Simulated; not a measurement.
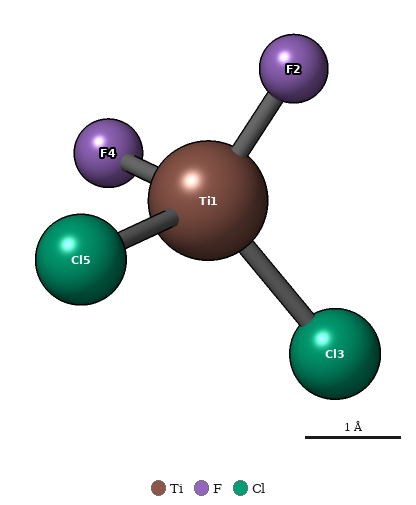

The input geometry (ball-and-stick view, seen at a tilt; atoms are numbered from 1 in the order of the input). Sticks mark near contacts.

# Run report: TiCl2F2, molecular dynamics (part 1 of 2)

System: TiCl2F2.
Method: RKS PBE-D4/def2-mTZVP.

It belongs to a series of runs on one base structure; here: dynamics from the last frame of an earlier run. Figures and captions count atoms from 1; the log counts them from 0 in places.

Input file
```yaml
crystal:
  periodic: [false, false, false]
  atoms:
    - { symbol: Ti, position_ang: [0.036857, -0.043576, -0.009768] }
    - { symbol: F, position_ang: [-0.000838, -0.005338, 1.716185] }
    - { symbol: Cl, position_ang: [2.092442, -0.007003, -0.736798] }
    - { symbol: F, position_ang: [-0.864623, 1.413895, -0.603561] }
    - { symbol: Cl, position_ang: [-1.042908, -1.785662, -0.739956] }
basis:
  gaussian: { orbitals: def2-mTZVP }
hamiltonian:
  xc: pbe
  dispersion: d4
md:
  timestep: 1.0
  n_steps: 100
  ensemble: nvt_nose_hoover
  temperature: 1000.0
  initial_velocities: maxwell_boltzmann
  seed: 82024
```

Launched with:
```bash
dft run input.yaml --threads 4 --pin off --max-ram 5120MiB --backend cpu --events-out ev --progress --plain --runs-dir out
```

Output
```
Engine: dft, aarch64-unknown-linux-gnu
Functional definition: PBE
  parameter kappa = 0.804
  parameter beta = 0.06672455060314922
  exchange = pbe_x(kappa = kappa, mu = beta*pi^2/3)
  correlation = pbe_c(beta = beta)
1086 factors; their error is unknown
mean field evaluation 1: about -53579.6023 eV, gradient 5.5e1 eV
mean field evaluation 2: about -53306.3171 eV, gradient 4.6e2 eV
mean field evaluation 4: about -53579.8566 eV, gradient 4.9e1 eV
mean field evaluation 8: about -53584.0437 eV, gradient 1.9e-1 eV
mean field evaluation 16: about -53584.0277 eV, gradient 3.3e-4 eV
mean field -53584.02770426 eV, -1969.1766975731 hartree, gradient 2.8e-5 eV, S^2 0.000000; 0 other end points of the search recorded, 0 dependent functions left out
the calculation of the forces begins
reference -53584.02775304 eV, -1969.1766993658 hartree; 37, 37 occupied and 78, 78 virtual orbitals, 1086 factors
md step     0: t =     0.00 fs  T =  1000.0 K  F+E_penalty+E_count = -53584.17586248 eV  E_kin = 0.387780 eV  conserved = -53583.78808248 eV  (30 SCF iters)
these checks for a lower state are left out or cut short: starts, cluster_reference, orbital_swaps, neighbouring_geometries, increment
1086 factors; their error is unknown
mean field -53584.01981924 eV, -1969.1764078039 hartree, gradient 7.6e-5 eV, S^2 0.000000; 0 other end points of the search recorded, 0 dependent functions left out
the calculation of the forces begins
reference -53584.01986805 eV, -1969.1764095978 hartree; 37, 37 occupied and 78, 78 virtual orbitals, 1086 factors
md step     1: t =     1.00 fs  T =   979.4 K  F+E_penalty+E_count = -53584.16781635 eV  E_kin = 0.379790 eV  conserved = -53583.78802689 eV  (28 SCF iters)
[... from here on the SCF iterations and repeated set-up lines of each step are left out, up to the last step ...]
md step     2: t =     2.00 fs  T =   958.3 K  F+E_penalty+E_count = -53584.15957556 eV  E_kin = 0.371600 eV  conserved = -53583.78797766 eV  (28 SCF iters)
md step     3: t =     3.00 fs  T =   938.6 K  F+E_penalty+E_count = -53584.15189418 eV  E_kin = 0.363961 eV  conserved = -53583.78793967 eV  (28 SCF iters)
md step     4: t =     4.00 fs  T =   921.8 K  F+E_penalty+E_count = -53584.14535711 eV  E_kin = 0.357457 eV  conserved = -53583.78791578 eV  (29 SCF iters)
md step     5: t =     5.00 fs  T =   908.9 K  F+E_penalty+E_count = -53584.14033186 eV  E_kin = 0.352454 eV  conserved = -53583.78790766 eV  (28 SCF iters)
md step     6: t =     6.00 fs  T =   900.2 K  F+E_penalty+E_count = -53584.13694185 eV  E_kin = 0.349077 eV  conserved = -53583.78791527 eV  (28 SCF iters)
md step     7: t =     7.00 fs  T =   895.4 K  F+E_penalty+E_count = -53584.13506635 eV  E_kin = 0.347207 eV  conserved = -53583.78793735 eV  (28 SCF iters)
md step     8: t =     8.00 fs  T =   893.6 K  F+E_penalty+E_count = -53584.13436369 eV  E_kin = 0.346506 eV  conserved = -53583.78797020 eV  (28 SCF iters)
md step     9: t =     9.00 fs  T =   893.5 K  F+E_penalty+E_count = -53584.13431903 eV  E_kin = 0.346463 eV  conserved = -53583.78801052 eV  (28 SCF iters)
md step    10: t =    10.00 fs  T =   893.4 K  F+E_penalty+E_count = -53584.13430129 eV  E_kin = 0.346451 eV  conserved = -53583.78805407 eV  (28 SCF iters)
md step    11: t =    11.00 fs  T =   891.7 K  F+E_penalty+E_count = -53584.13362853 eV  E_kin = 0.345793 eV  conserved = -53583.78809671 eV  (28 SCF iters)
md step    12: t =    12.00 fs  T =   886.6 K  F+E_penalty+E_count = -53584.13163191 eV  E_kin = 0.343822 eV  conserved = -53583.78813492 eV  (28 SCF iters)
md step    13: t =    13.00 fs  T =   876.6 K  F+E_penalty+E_count = -53584.12771220 eV  E_kin = 0.339943 eV  conserved = -53583.78816585 eV  (28 SCF iters)
md step    14: t =    14.00 fs  T =   860.5 K  F+E_penalty+E_count = -53584.12138621 eV  E_kin = 0.333674 eV  conserved = -53583.78818730 eV  (29 SCF iters)
md step    15: t =    15.00 fs  T =   837.3 K  F+E_penalty+E_count = -53584.11232219 eV  E_kin = 0.324686 eV  conserved = -53583.78819754 eV  (29 SCF iters)
md step    16: t =    16.00 fs  T =   806.7 K  F+E_penalty+E_count = -53584.10036617 eV  E_kin = 0.312826 eV  conserved = -53583.78819597 eV  (29 SCF iters)
md step    17: t =    17.00 fs  T =   768.8 K  F+E_penalty+E_count = -53584.08555733 eV  E_kin = 0.298134 eV  conserved = -53583.78818176 eV  (29 SCF iters)
md step    18: t =    18.00 fs  T =   724.3 K  F+E_penalty+E_count = -53584.06813747 eV  E_kin = 0.280851 eV  conserved = -53583.78815520 eV  (29 SCF iters)
md step    19: t =    19.00 fs  T =   674.1 K  F+E_penalty+E_count = -53584.04854963 eV  E_kin = 0.261420 eV  conserved = -53583.78811645 eV  (30 SCF iters)
md step    20: t =    20.00 fs  T =   620.1 K  F+E_penalty+E_count = -53584.02742891 eV  E_kin = 0.240475 eV  conserved = -53583.78806704 eV  (29 SCF iters)
md step    21: t =    21.00 fs  T =   564.3 K  F+E_penalty+E_count = -53584.00557848 eV  E_kin = 0.218816 eV  conserved = -53583.78800935 eV  (30 SCF iters)
md step    22: t =    22.00 fs  T =   509.0 K  F+E_penalty+E_count = -53583.98393085 eV  E_kin = 0.197370 eV  conserved = -53583.78794661 eV  (30 SCF iters)
md step    23: t =    23.00 fs  T =   456.8 K  F+E_penalty+E_count = -53583.96349323 eV  E_kin = 0.177139 eV  conserved = -53583.78788360 eV  (29 SCF iters)
md step    24: t =    24.00 fs  T =   410.4 K  F+E_penalty+E_count = -53583.94527499 eV  E_kin = 0.159127 eV  conserved = -53583.78782540 eV  (30 SCF iters)
md step    25: t =    25.00 fs  T =   372.0 K  F+E_penalty+E_count = -53583.93020493 eV  E_kin = 0.144256 eV  conserved = -53583.78777752 eV  (30 SCF iters)
md step    26: t =    26.00 fs  T =   343.7 K  F+E_penalty+E_count = -53583.91904353 eV  E_kin = 0.133284 eV  conserved = -53583.78774497 eV  (29 SCF iters)
md step    27: t =    27.00 fs  T =   326.8 K  F+E_penalty+E_count = -53583.91230293 eV  E_kin = 0.126720 eV  conserved = -53583.78773244 eV  (30 SCF iters)
md step    28: t =    28.00 fs  T =   321.7 K  F+E_penalty+E_count = -53583.91018216 eV  E_kin = 0.124765 eV  conserved = -53583.78774185 eV  (29 SCF iters)
md step    29: t =    29.00 fs  T =   328.2 K  F+E_penalty+E_count = -53583.91253336 eV  E_kin = 0.127279 eV  conserved = -53583.78777326 eV  (30 SCF iters)
md step    30: t =    30.00 fs  T =   345.0 K  F+E_penalty+E_count = -53583.91886115 eV  E_kin = 0.133775 eV  conserved = -53583.78782477 eV  (29 SCF iters)
md step    31: t =    31.00 fs  T =   369.9 K  F+E_penalty+E_count = -53583.92835651 eV  E_kin = 0.143455 eV  conserved = -53583.78789168 eV  (29 SCF iters)
md step    32: t =    32.00 fs  T =   400.4 K  F+E_penalty+E_count = -53583.93996425 eV  E_kin = 0.155277 eV  conserved = -53583.78796816 eV  (31 SCF iters)
md step    33: t =    33.00 fs  T =   433.3 K  F+E_penalty+E_count = -53583.95247224 eV  E_kin = 0.168041 eV  conserved = -53583.78804791 eV  (30 SCF iters)
md step    34: t =    34.00 fs  T =   465.4 K  F+E_penalty+E_count = -53583.96461296 eV  E_kin = 0.180487 eV  conserved = -53583.78812487 eV  (30 SCF iters)
md step    35: t =    35.00 fs  T =   493.6 K  F+E_penalty+E_count = -53583.97516489 eV  E_kin = 0.191401 eV  conserved = -53583.78819232 eV  (29 SCF iters)
md step    36: t =    36.00 fs  T =   515.0 K  F+E_penalty+E_count = -53583.98305037 eV  E_kin = 0.199705 eV  conserved = -53583.78824600 eV  (29 SCF iters)
md step    37: t =    37.00 fs  T =   527.5 K  F+E_penalty+E_count = -53583.98741375 eV  E_kin = 0.204543 eV  conserved = -53583.78828171 eV  (29 SCF iters)
md step    38: t =    38.00 fs  T =   529.5 K  F+E_penalty+E_count = -53583.98768533 eV  E_kin = 0.205338 eV  conserved = -53583.78829704 eV  (29 SCF iters)
md step    39: t =    39.00 fs  T =   520.5 K  F+E_penalty+E_count = -53583.98362241 eV  E_kin = 0.201838 eV  conserved = -53583.78829078 eV  (29 SCF iters)
md step    40: t =    40.00 fs  T =   500.6 K  F+E_penalty+E_count = -53583.97532886 eV  E_kin = 0.194135 eV  conserved = -53583.78826316 eV  (31 SCF iters)
md step    41: t =    41.00 fs  T =   471.0 K  F+E_penalty+E_count = -53583.96325074 eV  E_kin = 0.182659 eV  conserved = -53583.78821637 eV  (31 SCF iters)
md step    42: t =    42.00 fs  T =   433.6 K  F+E_penalty+E_count = -53583.94814454 eV  E_kin = 0.168155 eV  conserved = -53583.78815306 eV  (30 SCF iters)
md step    43: t =    43.00 fs  T =   391.0 K  F+E_penalty+E_count = -53583.93102317 eV  E_kin = 0.151619 eV  conserved = -53583.78807901 eV  (31 SCF iters)
md step    44: t =    44.00 fs  T =   346.1 K  F+E_penalty+E_count = -53583.91307132 eV  E_kin = 0.134222 eV  conserved = -53583.78800000 eV  (31 SCF iters)
md step    45: t =    45.00 fs  T =   302.3 K  F+E_penalty+E_count = -53583.89554640 eV  E_kin = 0.117210 eV  conserved = -53583.78792410 eV  (31 SCF iters)
md step    46: t =    46.00 fs  T =   262.5 K  F+E_penalty+E_count = -53583.87966229 eV  E_kin = 0.101790 eV  conserved = -53583.78785796 eV  (31 SCF iters)
md step    47: t =    47.00 fs  T =   229.6 K  F+E_penalty+E_count = -53583.86647912 eV  E_kin = 0.089019 eV  conserved = -53583.78780773 eV  (31 SCF iters)
md step    48: t =    48.00 fs  T =   205.6 K  F+E_penalty+E_count = -53583.85680638 eV  E_kin = 0.079711 eV  conserved = -53583.78777776 eV  (31 SCF iters)
md step    49: t =    49.00 fs  T =   191.8 K  F+E_penalty+E_count = -53583.85113477 eV  E_kin = 0.074368 eV  conserved = -53583.78776960 eV  (32 SCF iters)
md step    50: t =    50.00 fs  T =   188.6 K  F+E_penalty+E_count = -53583.84960701 eV  E_kin = 0.073146 eV  conserved = -53583.78778265 eV  (31 SCF iters)
md step    51: t =    51.00 fs  T =   195.7 K  F+E_penalty+E_count = -53583.85202754 eV  E_kin = 0.075872 eV  conserved = -53583.78781375 eV  (32 SCF iters)
md step    52: t =    52.00 fs  T =   211.7 K  F+E_penalty+E_count = -53583.85790953 eV  E_kin = 0.082081 eV  conserved = -53583.78785837 eV  (32 SCF iters)
md step    53: t =    53.00 fs  T =   234.9 K  F+E_penalty+E_count = -53583.86654621 eV  E_kin = 0.091088 eV  conserved = -53583.78791058 eV  (32 SCF iters)
md step    54: t =    54.00 fs  T =   263.2 K  F+E_penalty+E_count = -53583.87709739 eV  E_kin = 0.102074 eV  conserved = -53583.78796515 eV  (32 SCF iters)
md step    55: t =    55.00 fs  T =   294.4 K  F+E_penalty+E_count = -53583.88867416 eV  E_kin = 0.114164 eV  conserved = -53583.78801764 eV  (30 SCF iters)
md step    56: t =    56.00 fs  T =   326.2 K  F+E_penalty+E_count = -53583.90041381 eV  E_kin = 0.126508 eV  conserved = -53583.78806409 eV  (30 SCF iters)
md step    57: t =    57.00 fs  T =   356.7 K  F+E_penalty+E_count = -53583.91154121 eV  E_kin = 0.138335 eV  conserved = -53583.78810198 eV  (30 SCF iters)
md step    58: t =    58.00 fs  T =   384.2 K  F+E_penalty+E_count = -53583.92141239 eV  E_kin = 0.149001 eV  conserved = -53583.78812959 eV  (30 SCF iters)
md step    59: t =    59.00 fs  T =   407.5 K  F+E_penalty+E_count = -53583.92954539 eV  E_kin = 0.158021 eV  conserved = -53583.78814600 eV  (30 SCF iters)
md step    60: t =    60.00 fs  T =   425.7 K  F+E_penalty+E_count = -53583.93564024 eV  E_kin = 0.165086 eV  conserved = -53583.78815040 eV  (30 SCF iters)
md step    61: t =    61.00 fs  T =   438.6 K  F+E_penalty+E_count = -53583.93959295 eV  E_kin = 0.170083 eV  conserved = -53583.78814244 eV  (29 SCF iters)
md step    62: t =    62.00 fs  T =   446.4 K  F+E_penalty+E_count = -53583.94150359 eV  E_kin = 0.173100 eV  conserved = -53583.78812201 eV  (19 SCF iters)
md step    63: t =    63.00 fs  T =   449.8 K  F+E_penalty+E_count = -53583.94167816 eV  E_kin = 0.174433 eV  conserved = -53583.78808889 eV  (29 SCF iters)
md step    64: t =    64.00 fs  T =   450.2 K  F+E_penalty+E_count = -53583.94062361 eV  E_kin = 0.174579 eV  conserved = -53583.78804479 eV  (30 SCF iters)
md step    65: t =    65.00 fs  T =   449.3 K  F+E_penalty+E_count = -53583.93902579 eV  E_kin = 0.174215 eV  conserved = -53583.78799174 eV  (30 SCF iters)
md step    66: t =    66.00 fs  T =   449.1 K  F+E_penalty+E_count = -53583.93771243 eV  E_kin = 0.174166 eV  conserved = -53583.78793351 eV  (30 SCF iters)
md step    67: t =    67.00 fs  T =   452.2 K  F+E_penalty+E_count = -53583.93759333 eV  E_kin = 0.175342 eV  conserved = -53583.78787479 eV  (29 SCF iters)
md step    68: t =    68.00 fs  T =   460.7 K  F+E_penalty+E_count = -53583.93958248 eV  E_kin = 0.178662 eV  conserved = -53583.78782210 eV  (29 SCF iters)
md step    69: t =    69.00 fs  T =   477.0 K  F+E_penalty+E_count = -53583.94450249 eV  E_kin = 0.184964 eV  conserved = -53583.78778139 eV  (29 SCF iters)
md step    70: t =    70.00 fs  T =   502.6 K  F+E_penalty+E_count = -53583.95298735 eV  E_kin = 0.194900 eV  conserved = -53583.78775838 eV  (29 SCF iters)
md step    71: t =    71.00 fs  T =   538.6 K  F+E_penalty+E_count = -53583.96539218 eV  E_kin = 0.208854 eV  conserved = -53583.78775697 eV  (29 SCF iters)
md step    72: t =    72.00 fs  T =   585.0 K  F+E_penalty+E_count = -53583.98172730 eV  E_kin = 0.226867 eV  conserved = -53583.78777927 eV  (29 SCF iters)
md step    73: t =    73.00 fs  T =   641.1 K  F+E_penalty+E_count = -53584.00162579 eV  E_kin = 0.248606 eV  conserved = -53583.78782451 eV  (29 SCF iters)
md step    74: t =    74.00 fs  T =   705.0 K  F+E_penalty+E_count = -53584.02435335 eV  E_kin = 0.273369 eV  conserved = -53583.78788926 eV  (29 SCF iters)
md step    75: t =    75.00 fs  T =   774.0 K  F+E_penalty+E_count = -53584.04885980 eV  E_kin = 0.300136 eV  conserved = -53583.78796794 eV  (19 SCF iters)
md step    76: t =    76.00 fs  T =   844.9 K  F+E_penalty+E_count = -53584.07386592 eV  E_kin = 0.327645 eV  conserved = -53583.78805375 eV  (29 SCF iters)
md step    77: t =    77.00 fs  T =   914.2 K  F+E_penalty+E_count = -53584.09797297 eV  E_kin = 0.354508 eV  conserved = -53583.78813807 eV  (30 SCF iters)
md step    78: t =    78.00 fs  T =   978.2 K  F+E_penalty+E_count = -53584.11978733 eV  E_kin = 0.379326 eV  conserved = -53583.78821387 eV  (30 SCF iters)
md step    79: t =    79.00 fs  T =  1033.6 K  F+E_penalty+E_count = -53584.13803935 eV  E_kin = 0.400811 eV  conserved = -53583.78827447 eV  (30 SCF iters)
md step    80: t =    80.00 fs  T =  1077.7 K  F+E_penalty+E_count = -53584.15169237 eV  E_kin = 0.417899 eV  conserved = -53583.78831395 eV  (30 SCF iters)
md step    81: t =    81.00 fs  T =  1108.5 K  F+E_penalty+E_count = -53584.16003409 eV  E_kin = 0.429838 eV  conserved = -53583.78832870 eV  (30 SCF iters)
md step    82: t =    82.00 fs  T =  1125.0 K  F+E_penalty+E_count = -53584.16274118 eV  E_kin = 0.436259 eV  conserved = -53583.78831668 eV  (29 SCF iters)
md step    83: t =    83.00 fs  T =  1127.5 K  F+E_penalty+E_count = -53584.15991623 eV  E_kin = 0.437216 eV  conserved = -53583.78827760 eV  (28 SCF iters)
md step    84: t =    84.00 fs  T =  1117.1 K  F+E_penalty+E_count = -53584.15209246 eV  E_kin = 0.433197 eV  conserved = -53583.78821358 eV  (28 SCF iters)
md step    85: t =    85.00 fs  T =  1096.2 K  F+E_penalty+E_count = -53584.14020084 eV  E_kin = 0.425089 eV  conserved = -53583.78812944 eV  (28 SCF iters)
md step    86: t =    86.00 fs  T =  1067.9 K  F+E_penalty+E_count = -53584.12549654 eV  E_kin = 0.414111 eV  conserved = -53583.78803240 eV  (28 SCF iters)
md step    87: t =    87.00 fs  T =  1035.9 K  F+E_penalty+E_count = -53584.10944738 eV  E_kin = 0.401704 eV  conserved = -53583.78793180 eV  (29 SCF iters)
md step    88: t =    88.00 fs  T =  1004.2 K  F+E_penalty+E_count = -53584.09358981 eV  E_kin = 0.389391 eV  conserved = -53583.78783794 eV  (29 SCF iters)
md step    89: t =    89.00 fs  T =   976.4 K  F+E_penalty+E_count = -53584.07936735 eV  E_kin = 0.378614 eV  conserved = -53583.78776073 eV  (31 SCF iters)
md step    90: t =    90.00 fs  T =   955.6 K  F+E_penalty+E_count = -53584.06797297 eV  E_kin = 0.370577 eV  conserved = -53583.78770897 eV  (28 SCF iters)
md step    91: t =    91.00 fs  T =   944.1 K  F+E_penalty+E_count = -53584.06021600 eV  E_kin = 0.366112 eV  conserved = -53583.78768749 eV  (28 SCF iters)
md step    92: t =    92.00 fs  T =   942.8 K  F+E_penalty+E_count = -53584.05644033 eV  E_kin = 0.365597 eV  conserved = -53583.78769727 eV  (28 SCF iters)
md step    93: t =    93.00 fs  T =   951.4 K  F+E_penalty+E_count = -53584.05650418 eV  E_kin = 0.368927 eV  conserved = -53583.78773518 eV  (30 SCF iters)
md step    94: t =    94.00 fs  T =   968.5 K  F+E_penalty+E_count = -53584.05982421 eV  E_kin = 0.375558 eV  conserved = -53583.78779450 eV  (31 SCF iters)
md step    95: t =    95.00 fs  T =   991.8 K  F+E_penalty+E_count = -53584.06547360 eV  E_kin = 0.384598 eV  conserved = -53583.78786625 eV  (31 SCF iters)
md step    96: t =    96.00 fs  T =  1018.4 K  F+E_penalty+E_count = -53584.07231415 eV  E_kin = 0.394933 eV  conserved = -53583.78794087 eV  (31 SCF iters)
md step    97: t =    97.00 fs  T =  1045.4 K  F+E_penalty+E_count = -53584.07913860 eV  E_kin = 0.405369 eV  conserved = -53583.78801088 eV  (32 SCF iters)
md step    98: t =    98.00 fs  T =  1069.6 K  F+E_penalty+E_count = -53584.08479593 eV  E_kin = 0.414757 eV  conserved = -53583.78806925 eV  (31 SCF iters)
md step    99: t =    99.00 fs  T =  1088.5 K  F+E_penalty+E_count = -53584.08829349 eV  E_kin = 0.422090 eV  conserved = -53583.78811306 eV  (31 SCF iters)
these checks for a lower state are left out or cut short: starts, cluster_reference, orbital_swaps, neighbouring_geometries, increment
1086 factors; their error is unknown
mean field -53583.94653969 eV, -1969.1737148300 hartree, gradient 1.7e-5 eV, S^2 0.000000; 0 other end points of the search recorded, 0 dependent functions left out
the calculation of the forces begins
reference -53583.94658929 eV, -1969.1737166529 hartree; 37, 37 occupied and 78, 78 virtual orbitals, 1086 factors
1086 factors; their error is unknown
mean field evaluation 640: about -53583.9465 eV, gradient 1.7e-5 eV
mean field -53583.94653969 eV, -1969.1737148300 hartree, gradient 1.7e-5 eV, S^2 0.000000; 1 other end points of the search recorded, 0 dependent functions left out
the calculation of the forces begins
reference -53583.94658929 eV, -1969.1737166529 hartree; 37, 37 occupied and 78, 78 virtual orbitals, 1086 factors
md step   100: t =   100.00 fs  T =  1100.0 K  F+E_penalty+E_count = -53584.08885741 eV  E_kin = 0.426573 eV  conserved = -53583.78814036 eV  (31 SCF iters)
```

Run time: the PBE-D4/def2-mTZVP dynamics run behind this (5 atoms in its input) took 2.1 min of wall time on 4 threads of Arm Neoverse V2, with a peak memory of 0.17 GiB. The host was shared, and the program was a development build.
